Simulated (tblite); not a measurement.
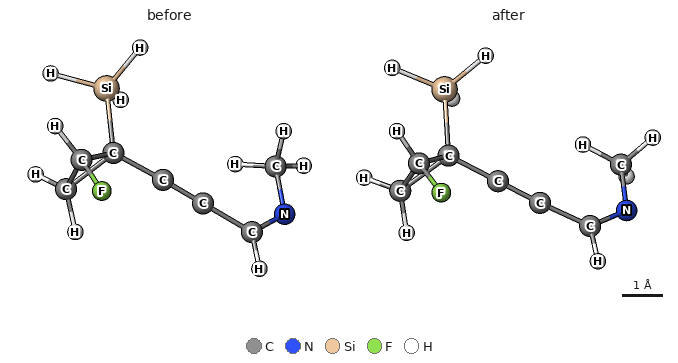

The structure of C₇H₁₀FNSi before (left) and after (right) a relaxation, at one scale.

Style: ball-and-stick. Shown at a tilt.

Method: tblite, GFN2-xTB geometry optimisation, gas phase. 

Q: Describe what moved and what it gained.

A: After 108 geometry steps the energy has fallen by 0.495 eV. The largest move after the best rigid fit is that of an H atom, 0.86 Å. Largest moves by element: H 0.86 Å, C 0.17 Å, N 0.17 Å, Si 0.10 Å, F 0.06 Å. Near-neighbour distances that change, for instance: C–H 1.122 → 1.084 Å, C–C 1.455 → 1.417 Å, C–C 1.514 → 1.484 Å, C–C 1.481 → 1.509 Å. Among the angles between lasting bonds that change: F–C–H 119.7° → 109.8°, N–C–C 118.1° → 127.6°, C–C–H 111.5° → 118.7°. Among other motions, torsion angles change about C–N by about 45°. Cost: 1.7 s on 1 thread of Arm Neoverse N1 (shared host).
